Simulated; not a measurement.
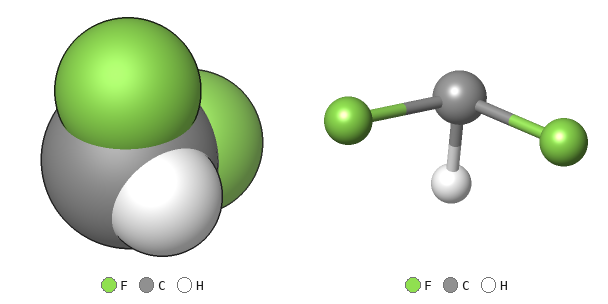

Both panels show the same species.

Charge −1, singlet. The geometry was computed by an optimisation with PBE0-D4/def2-TZVPD. No frequency run is at hand to confirm it as a minimum.

**Which formula does it have?**

CHF₂⁻, 4 atoms: 1 carbon, 1 hydrogen and 2 fluorine.

**How many sets of symmetry-equivalent atoms are there?**

3: 2 F, 1 C, 1 H.

**Count the bonded pairs by element.**

2 C–F, 1 C–H. Sticks follow a distance rule.

The PBE0-D4/def2-TZVPD run behind this (4 atoms in its input) took 8 s of wall time on 2 threads of AMD EPYC 7B13. The host was shared, so the time is rough. The program was a development build.
